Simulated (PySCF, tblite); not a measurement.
# C5H13AsSi2: geometry, infrared bands and NMR shifts

Wanted: the infrared bands and NMR shifts of C5H13AsSi2 (`C/C=C\[Si@@H]1CC[SiH2][AsH]1`), by calculation.

Computed with tblite 0.8.0 and PySCF 2.14.0, with density-fitted response routines of our own, on a single molecule in the gas phase. Atoms count from 0, in the outputs and in this text.

## Step 1: The molecule as given

21 atoms, charge 0, multiplicity 1; geometry from: force field or distance geometry start.

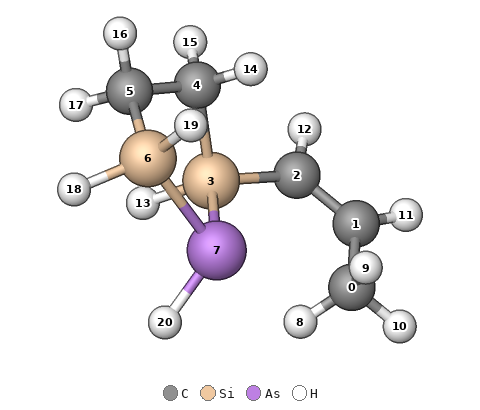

The starting geometry (carbon grey, silicon light orange, arsenic purple, hydrogen white), atoms numbered.

## Step 2: Relaxing the molecule with GFN2-xTB

The job: settings as JSON, then the geometry in Å.

```
{"job": {"kind": "relax", "xc": "GFN2-xTB", "basis": "xTB"}, "charge": 0, "multiplicity": 1}
C     -2.729500     0.779300    -0.487700
C     -2.805000    -0.498800     0.287100
C     -1.682500    -1.235700     0.414500
Si    -0.085100    -0.835000    -0.293300
C      1.189400    -0.840000     1.119100
C      2.492100    -0.413100     0.554900
Si     2.418400     1.365200     0.018700
As     0.271000     1.385200    -0.879300
H     -2.321000     0.638100    -1.492200
H     -2.308500     1.581700     0.115600
H     -3.825800     1.025000    -0.665500
H     -3.727900    -0.838500     0.762900
H     -1.813800    -2.160000     1.008500
H      0.349100    -1.684700    -1.397600
H      0.824100    -0.187000     1.954700
H      1.215100    -1.869800     1.522900
H      3.245900    -0.477800     1.384500
H      2.866700    -1.095500    -0.253500
H      3.409300     1.532300    -1.049200
H      2.581700     2.323300     1.110800
H      0.427200     1.522600    -2.426900
```

Run with:

```
OMP_NUM_THREADS=1 python probes_run.py task.json out
```

This one command runs all jobs of the session in turn.

Standard output:

```text
step      E/eV     max force
  0    -628.24159    3.645
  1    -628.62204    1.935
  2    -628.73792    1.161
  3    -628.86449    0.937
  4    -628.96811    0.422
  5    -628.98678    0.349
  6    -629.01282    0.432
  7    -629.02912    0.419
  8    -629.05558    0.454
  9    -629.07681    0.454
 10    -629.09196    0.307
 11    -629.10158    0.241
 12    -629.11093    0.320
 13    -629.12108    0.321
 14    -629.13162    0.313
 15    -629.14081    0.217
 16    -629.14933    0.204
 17    -629.15781    0.252
 18    -629.16536    0.246
 19    -629.17193    0.198
 20    -629.17724    0.157
 21    -629.18103    0.137
 22    -629.18393    0.127
 23    -629.18621    0.122
 24    -629.18794    0.100
 25    -629.18921    0.074
 26    -629.19010    0.062
 27    -629.19085    0.054
 28    -629.19165    0.065
 29    -629.19242    0.077
 30    -629.19305    0.064
 31    -629.19352    0.042
 32    -629.19391    0.040
 33    -629.19424    0.046
 34    -629.19450    0.043
 35    -629.19471    0.034
 36    -629.19490    0.034
 37    -629.19509    0.032
 38    -629.19525    0.033
 39    -629.19538    0.024
 40    -629.19550    0.023
 41    -629.19563    0.028
 42    -629.19581    0.037
 43    -629.19601    0.045
 44    -629.19619    0.041
 45    -629.19635    0.030
 46    -629.19652    0.042
 47    -629.19676    0.048
 48    -629.19706    0.053
 49    -629.19743    0.059
 50    -629.19785    0.048
 51    -629.19832    0.058
 52    -629.19884    0.070
 53    -629.19942    0.068
 54    -629.20007    0.071
 55    -629.20072    0.061
 56    -629.20132    0.056
 57    -629.20187    0.056
 58    -629.20240    0.065
 59    -629.20296    0.074
 60    -629.20354    0.061
 61    -629.20397    0.077
 62    -629.20440    0.094
 63    -629.20512    0.053
 64    -629.20591    0.046
 65    -629.20669    0.056
 66    -629.20735    0.062
 67    -629.20791    0.060
 68    -629.20870    0.060
 69    -629.20948    0.057
 70    -629.21024    0.059
 71    -629.21081    0.086
 72    -629.21153    0.071
 73    -629.21240    0.069
 74    -629.21431    0.119
 75    -629.21496    0.056
 76    -629.21573    0.051
 77    -629.21642    0.067
 78    -629.21673    0.052
 79    -629.21735    0.050
 80    -629.21806    0.049
 81    -629.21876    0.062
 82    -629.21957    0.075
 83    -629.22029    0.086
 84    -629.22127    0.078
 85    -629.22198    0.058
 86    -629.22250    0.045
 87    -629.22322    0.043
 88    -629.22407    0.064
 89    -629.22516    0.077
 90    -629.22628    0.066
 91    -629.22717    0.065
 92    -629.22742    0.160
 93    -629.22859    0.063
 94    -629.22950    0.058
 95    -629.23180    0.064
 96    -629.23284    0.091
 97    -629.23387    0.073
 98    -629.23548    0.058
 99    -629.23619    0.071
100    -629.23720    0.097
101    -629.23817    0.065
102    -629.23900    0.063
103    -629.23961    0.048
104    -629.24003    0.049
105    -629.24032    0.057
106    -629.24077    0.044
107    -629.24136    0.058
108    -629.24186    0.056
109    -629.24254    0.048
110    -629.24308    0.045
111    -629.24348    0.038
112    -629.24375    0.036
113    -629.24394    0.028
114    -629.24408    0.028
115    -629.24422    0.031
116    -629.24441    0.032
117    -629.24467    0.045
118    -629.24498    0.058
119    -629.24529    0.048
120    -629.24556    0.034
121    -629.24579    0.028
122    -629.24601    0.032
123    -629.24622    0.036
124    -629.24642    0.031
125    -629.24663    0.036
126    -629.24688    0.033
127    -629.24716    0.032
128    -629.24740    0.030
129    -629.24759    0.030
130    -629.24776    0.032
131    -629.24795    0.034
132    -629.24817    0.029
133    -629.24836    0.023
134    -629.24847    0.022
135    -629.24858    0.020
136    -629.24869    0.020
137    -629.24877    0.017
138    -629.24881    0.012
139    -629.24883    0.012
140    -629.24885    0.015
141    -629.24888    0.019
142    -629.24892    0.020
143    -629.24896    0.018
144    -629.24900    0.016
145    -629.24904    0.014
146    -629.24908    0.012
147    -629.24912    0.016
148    -629.24917    0.017
149    -629.24923    0.021
150    -629.24930    0.021
151    -629.24937    0.019
152    -629.24942    0.019
153    -629.24947    0.019
154    -629.24953    0.020
155    -629.24959    0.016
156    -629.24964    0.013
157    -629.24968    0.015
158    -629.24972    0.014
159    -629.24976    0.015
160    -629.24980    0.012
161    -629.24984    0.009
```

Step by step: (not every step is listed)

```
step  energy from step 0 (eV)  largest force (eV/Å)
   0                   0.0000                3.6451
   1                  -0.3804                1.9349
   2                  -0.4963                1.1607
   3                  -0.6229                0.9370
   4                  -0.7265                0.4216
   5                  -0.7452                0.3492
   6                  -0.7712                0.4322
   7                  -0.7875                0.4192
   8                  -0.8140                0.4545
  22                  -0.9423                0.1270
  36                  -0.9533                0.0338
  50                  -0.9563                0.0482
  64                  -0.9643                0.0465
  78                  -0.9751                0.0519
  92                  -0.9858                0.1598
 106                  -0.9992                0.0437
 120                  -1.0040                0.0336
 134                  -1.0069                0.0219
 148                  -1.0076                0.0169
 156                  -1.0081                0.0127
 157                  -1.0081                0.0146
 158                  -1.0081                0.0145
 159                  -1.0082                0.0146
 160                  -1.0082                0.0122
 161                  -1.0082                0.0094
```

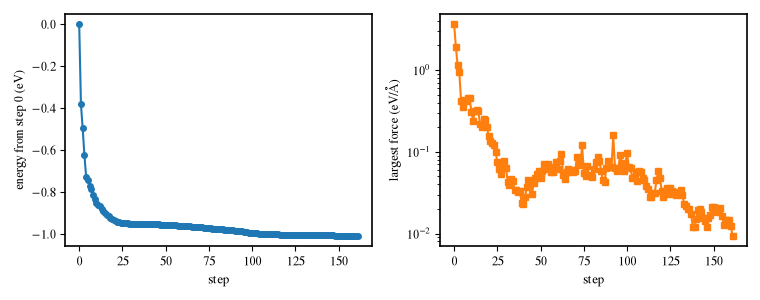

Energy and force, step by step.

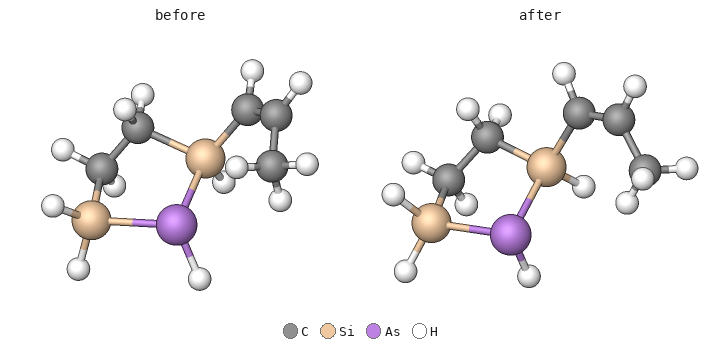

The geometry before (left) and after (right).

Close pairs (by a distance rule), those that changed most:

```csv
bond,before (Å),after (Å),change (Å)
C2–Si3,1.793,1.886,+0.093
C5–Si6,1.859,1.913,+0.054
As7–H20,1.562,1.509,-0.053
C0–H10,1.137,1.090,-0.048
C4–C5,1.482,1.523,+0.041
Si3–As7,2.324,2.356,+0.033
C5–H16,1.123,1.091,-0.032
C5–H17,1.122,1.093,-0.029
```

The next job starts from the end point, and lists it.

## Step 3: Infrared spectrum with GFN2-xTB

The job: settings as JSON, then the geometry in Å.

```
{"job": {"kind": "ir", "xc": "GFN2-xTB", "basis": "xTB"}, "charge": 0, "multiplicity": 1}
C     -3.203405     0.450468    -0.813390
C     -2.885633    -0.219168     0.478517
C     -1.686276    -0.645254     0.849344
Si    -0.108098    -0.474286    -0.168654
C      1.352699    -1.090916     0.907182
C      2.671787    -0.540277     0.381550
Si     2.570956     1.357383     0.162896
As     0.448270     1.748084    -0.720134
H     -2.312579     0.573445    -1.427738
H     -3.645304     1.429321    -0.626147
H     -3.935076    -0.137972    -1.366824
H     -3.740983    -0.347073     1.135174
H     -1.597751    -1.121716     1.817808
H     -0.199976    -1.362216    -1.353343
H      1.208086    -0.752263     1.936792
H      1.384046    -2.180951     0.939428
H      3.492829    -0.817324     1.044612
H      2.887240    -0.997830    -0.587876
H      3.701469     1.812855    -0.659881
H      2.710085     1.989852     1.487783
H      0.878695     1.342782    -2.108165
```

Standard output:

```text
mode    cm-1     km/mol
  1      27.7      0.37
  2      40.8      0.17
  3      73.6      0.02
  4     112.4      1.26
  5     127.4      2.20
  6     170.3      1.36
  7     197.9      2.21
  8     226.5      0.12
  9     302.6      1.13
 10     343.7      9.60
 11     349.8      8.93
 12     362.9      1.35
 13     412.7     39.47
 14     511.0      6.86
 15     548.1     10.43
 16     580.9     66.26
 17     618.1     72.79
 18     620.3     79.91
 19     638.0    131.25
 20     658.5     35.69
 21     680.1     29.69
 22     704.6     93.04
 23     714.6    347.95
 24     742.7    145.14
 25     769.1     19.77
 26     791.4    259.93
 27     834.8     96.11
 28     942.7      0.12
 29     979.5      7.08
 30    1034.2      0.65
 31    1060.9      2.84
 32    1062.7     11.33
 33    1065.2     22.67
 34    1126.9      3.69
 35    1233.0      0.43
 36    1280.7      6.63
 37    1281.7      0.89
 38    1337.6      0.69
 39    1396.8     10.03
 40    1463.1      4.91
 41    1472.9     10.94
 42    1484.7      2.31
 43    1495.9      0.48
 44    1687.8     76.04
 45    1845.4    576.85
 46    2072.8    339.39
 47    2152.1    421.24
 48    2181.8    378.62
 49    2938.5     15.88
 50    2946.8     94.38
 51    2965.5     38.66
 52    2975.6     41.40
 53    2993.7     20.66
 54    2998.9      8.14
 55    3009.0     19.14
 56    3013.9     97.08
 57    3033.3     70.80
```

The strongest bands and the atoms that carry them (share of the mass-weighted mode):

```
cm⁻¹  km/mol                                 atoms
 638   131.2                              H13 61 %
 715   347.9  Si3 17 %, Si6 16 %, C4 15 %, C5 11 %
 743   145.1                     C2 42 %, Si3 33 %
 791   259.9                    H19 47 %, H18 43 %
1845   576.9                              H20 98 %
2073   339.4                              H13 96 %
2152   421.2                              H19 96 %
2182   378.6                              H18 96 %
```

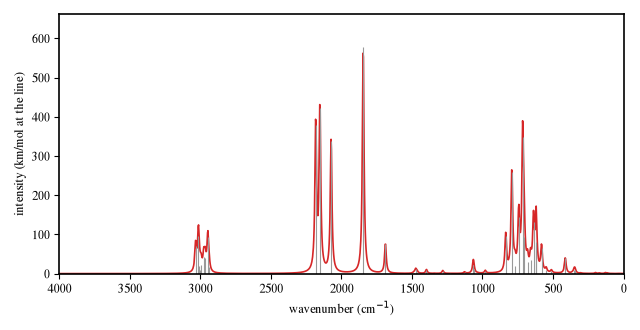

The infrared spectrum from these modes, unscaled. Lines are broadened to a width of 14 cm⁻¹ (Lorentzian).

## Step 4: Nuclear shieldings: PBE0/pcSseg-1

Settings changed since step 3:

```diff
@@ -1,2 +1,2 @@
-{"job": {"kind": "ir", "xc": "GFN2-xTB", "basis": "xTB"}, "charge": 0, "multiplicity": 1}
+{"job": {"kind": "nmr", "xc": "PBE0", "basis": "pcSseg-1"}, "charge": 0, "multiplicity": 1}
 C     -3.203405     0.450468    -0.813390
```

With the program's defaults for keys left out, this is: GIAO PBE0/pcSseg-1 NMR shielding, non-relativistic, gas phase.

Standard output:

```text
coarse grid: 78192 points
cycle   1  E = -3012.1220349831  dE = -1.485e-01  |g| = 8.046e-01  |ddm| = 4.280e+00
cycle   2  E = -3012.1047819370  dE =  1.725e-02  |g| = 6.944e-01  |ddm| = 9.658e-01
cycle   3  E = -3012.1886743739  dE = -8.389e-02  |g| = 1.440e-01  |ddm| = 6.986e-01
cycle   4  E = -3012.1938217739  dE = -5.147e-03  |g| = 4.899e-02  |ddm| = 2.052e-01
cycle   5  E = -3012.1944536298  dE = -6.319e-04  |g| = 1.451e-02  |ddm| = 5.958e-02
cycle   6  E = -3012.1945065489  dE = -5.292e-05  |g| = 3.569e-03  |ddm| = 1.516e-02
cycle   7  E = -3012.1945097580  dE = -3.209e-06  |g| = 1.096e-03  |ddm| = 4.362e-03
final grid: 162808 points
cycle   8  E = -3012.1944827940  dE =  1.440e-07  |g| = 1.422e-03  |ddm| = 3.409e-03
cycle   9  E = -3012.1944821642  dE =  6.299e-07  |g| = 2.088e-03  |ddm| = 3.555e-03
cycle  10  E = -3012.1944833164  dE = -1.152e-06  |g| = 2.503e-04  |ddm| = 2.077e-03
cycle  11  E = -3012.1944833326  dE = -1.617e-08  |g| = 2.912e-05  |ddm| = 2.414e-04
cycle  12  E = -3012.1944833328  dE = -1.965e-10  |g| = 6.319e-06  |ddm| = 3.714e-05
converged SCF energy = -3012.1944833328

GIAO shielding tensors (ppm)
atom      isotropic    diamagn.    paramagn.     s11        s22        s33       span
  0 C      160.807     250.747     -89.940    150.850    154.538    177.034     26.184
  1 C       30.044     254.024    -223.981    -97.337     29.255    158.214    255.551
  2 C       55.809     262.902    -207.094    -49.308     64.144    152.591    201.899
  3 Si     355.861     881.972    -526.111    260.954    387.198    419.430    158.476
  4 C      171.503     255.250     -83.747    156.070    172.176    186.262     30.192
  5 C      171.950     251.312     -79.362    156.553    172.385    186.913     30.360
  6 Si     374.235     879.539    -505.304    286.608    395.282    440.815    154.207
  7 As    2083.494    2881.701    -798.207   1968.487   2086.634   2195.361    226.875
  8 H       29.495      32.738      -3.243     24.272     28.816     35.397     11.125
  9 H       29.600      28.857       0.743     26.144     27.524     35.131      8.987
 10 H       29.667      27.781       1.886     26.127     26.813     36.062      9.935
 11 H       24.831      29.347      -4.516     22.528     24.236     27.728      5.201
 12 H       25.813      32.665      -6.852     23.064     25.070     29.304      6.240
 13 H       26.368      30.727      -4.358     22.898     24.135     32.071      9.172
 14 H       31.033      33.604      -2.571     26.162     28.950     37.987     11.824
 15 H       29.959      31.919      -1.960     23.986     27.912     37.981     13.995
 16 H       30.086      28.174       1.912     23.895     27.478     38.884     14.990
 17 H       30.989      30.553       0.437     26.614     28.082     38.272     11.658
 18 H       26.878      27.858      -0.980     22.406     24.439     33.788     11.382
 19 H       27.437      28.667      -1.230     22.844     25.034     34.433     11.589
 20 H       30.585      30.825      -0.239     22.976     24.162     44.618     21.643
```

It took 74 s on 1 thread of Arm Neoverse V2, shared host; peak memory 1.1 GiB.

The references, computed at this level on geometries of the same kind, shield at (ppm): ¹H TMS 31.72, ¹³C TMS 186.9, ²⁹Si TMS 349.2, ⁷⁵As AsH3 1989. Their shielding less the atom's gives the shift. The references are single molecules in the gas phase. Shifts against hydride references such as AlH4− lie on their own scale. Atoms listed in one row are averaged.

```
      atoms                                                    environment  σ (ppm)  δ (ppm)
         C1                                                      alkene CH     30.0    156.9
         C2                                                      alkene CH     55.8    131.1
         C0                                          allylic methyl carbon    160.8     26.1
         C4                                           sp3 CH2 bonded to Si    171.5     15.4
         C5                                           sp3 CH2 bonded to Si    172.0     15.0
        H11                                       hydrogen on an alkene CH    24.83     6.89
        H12                                       hydrogen on an alkene CH    25.81     5.90
        H13  hydrogen on a silicon bonded to 2 C, As, in a 5-membered ring    26.37     5.35
        H18    hydrogen on a silicon bonded to C, As, in a 5-membered ring    26.88     4.84
        H19    hydrogen on a silicon bonded to C, As, in a 5-membered ring    27.44     4.28
H8, H9, H10                           hydrogen on an allylic methyl carbon    29.59     2.13
        H15                            hydrogen on an sp3 CH2 bonded to Si    29.96     1.76
        H16                            hydrogen on an sp3 CH2 bonded to Si    30.09     1.63
        H20    hydrogen on an arsenic bonded to 2 Si, in a 5-membered ring    30.59     1.13
        H17                            hydrogen on an sp3 CH2 bonded to Si    30.99     0.73
        H14                            hydrogen on an sp3 CH2 bonded to Si    31.03     0.68
        Si3             silicon bonded to 2 C, As, H, in a 5-membered ring    355.9     -6.7
        Si6             silicon bonded to C, As, 2 H, in a 5-membered ring    374.2    -25.1
        As7                arsenic bonded to 2 Si, H, in a 5-membered ring     2083      -95
```

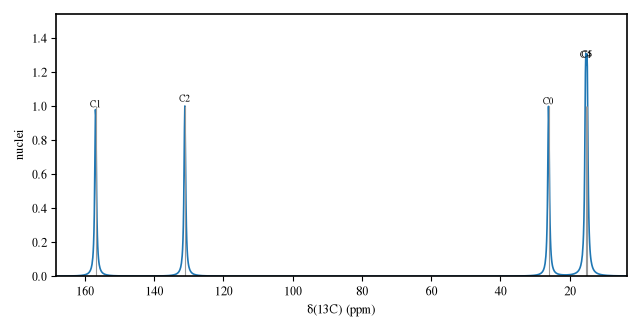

¹³C lines at the computed shifts, without couplings. Lines are broadened to a width of 0.57 ppm (Lorentzian).

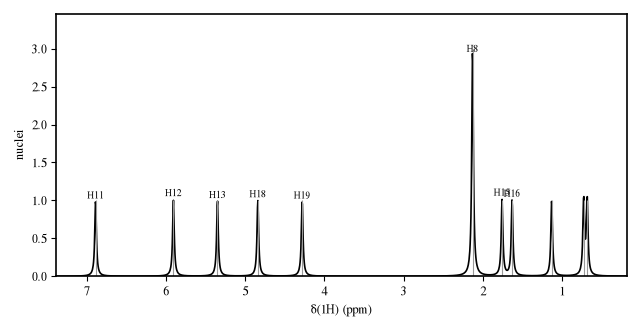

¹H lines at the computed shifts, without couplings. Lines are broadened to a width of 0.02 ppm (Lorentzian).

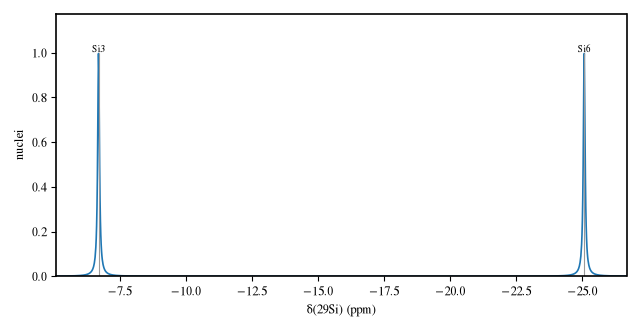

²⁹Si lines at the computed shifts, without couplings. Lines are broadened to a width of 0.08 ppm (Lorentzian).

Charges from the same density, by scheme (e):

| atoms | Mulliken | IAO | Hirshfeld | ESP fit |
| --- | --- | --- | --- | --- |
| C0 | -0.25 | -0.42 | -0.12 | -0.45 |
| C1 | -0.19 | -0.09 | -0.03 | 0.16 |
| C2 | -0.43 | -0.45 | -0.16 | -0.62 |
| Si3 | 0.79 | 0.68 | 0.29 | 0.69 |
| C4 | -0.55 | -0.52 | -0.16 | -0.20 |
| C5 | -0.52 | -0.52 | -0.16 | -0.30 |
| Si6 | 0.60 | 0.54 | 0.26 | 0.43 |
| As7 | -0.60 | -0.19 | -0.03 | -0.33 |

Mulliken charges:

C0 -0.25; C1 -0.19; C2 -0.43; Si3 0.79; C4 -0.55; C5 -0.52; Si6 0.60; As7 -0.60; H8 0.14; H9 0.13; H10 0.13; H11 0.10; H12 0.12; H13 -0.03; H14 0.14; H15 0.15; H16 0.15; H17 0.15; H18 -0.07; H19 -0.06; H20 0.09

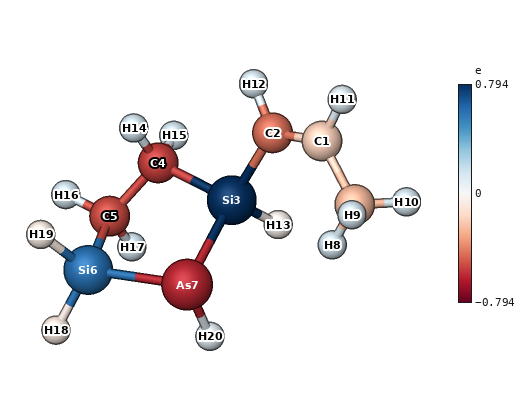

Mulliken charges, as colours on the atoms.

Mayer bond orders: C0–C1 1.07, C1–C2 1.94, C2–Si3 0.88, Si3–C4 0.92, C4–C5 1.03, C5–Si6 0.91, Si6–As7 0.91, As7–Si3 0.88.

Ring of atoms Si3, C4, C5, Si6, As7: NICS(0) -4.7, NICS(1) -3.9, NICS(1)zz -0.7 ppm (means of both faces).

Orbitals, density, ELF and potential are computed afterwards from the orbital file.

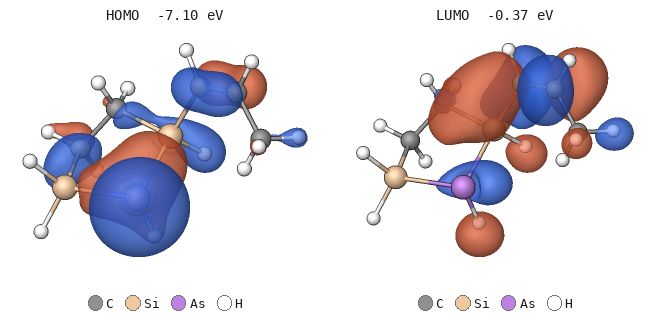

Frontier orbitals at PBE0/pcSseg-1; each surface holds 70 % of the orbital's density, blue and red mark the sign.

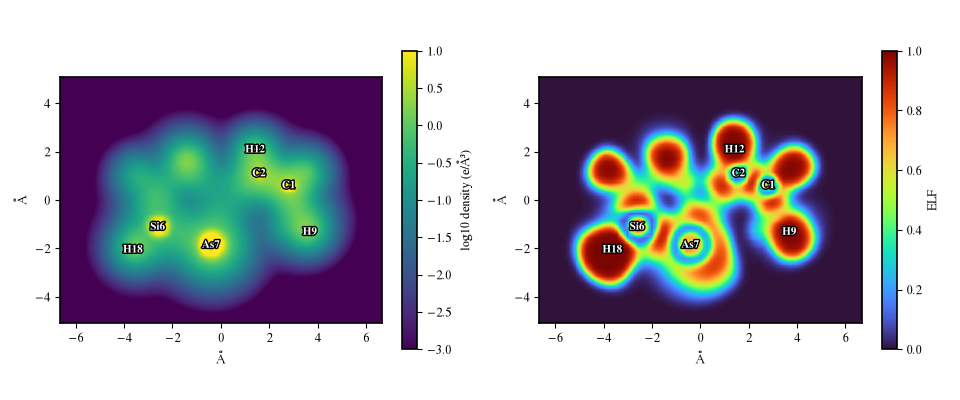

Density (left) and ELF (right) in a plane through or near 7 of the atoms.

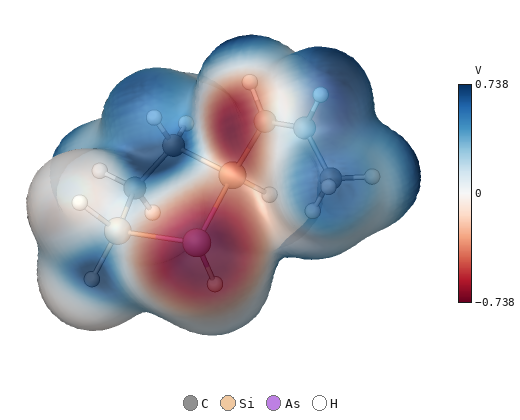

The potential that a unit positive charge feels on the 0.002 e/bohr³ surface, from -0.67 V near As7 to 0.74 V near H14.

## Step 5: Summary of results

| quantity | value |
| --- | --- |
| strongest single infrared mode (GFN2-xTB) | 1845 cm⁻¹, 577 km/mol |
| zero-point energy (GFN2-xTB) | 98.2 kcal/mol |
| ¹³C shifts against TMS (PBE0/pcSseg-1) | 156.9, 131.1, 26.1, 15.4, 15.0 ppm |
| ¹H shifts against TMS (PBE0/pcSseg-1, means over atoms taken as alike) | 6.89, 5.90, 5.35, 4.84, 4.28, 2.13, 1.76, 1.63, 1.13, 0.73, 0.68 ppm |
| ²⁹Si shifts against TMS (PBE0/pcSseg-1) | -6.7, -25.1 ppm |
| ⁷⁵As shifts against AsH3 (PBE0/pcSseg-1) | -95 ppm |
| surface potential, least and greatest | -0.67 V and 0.74 V |

**Reading.** Relaxing lowered the energy by 1.008 eV in 161 steps; the close pair that moved most is C2–Si3, from 1.793 to 1.886 Å. All 57 modes are real, so the xTB geometry is a minimum. The strongest single mode, at 1845 cm⁻¹, moves mainly H20. GFN2-xTB is a fitted tight-binding method: band positions and strengths are rough. Its intensities can rank the bands wrongly. At PBE0/pcSseg-1: Shielding is most anisotropic at C1 (span 256 ppm, paramagnetic term -224 ppm). By nearest atom (PBE0/pcSseg-1), the HOMO sits on As7 50 %; Si3 8 % and the LUMO on C1 25 %; C2 20 %. Spin-orbit coupling is left out, which matters for shieldings and couplings at and beside the heavy atoms.
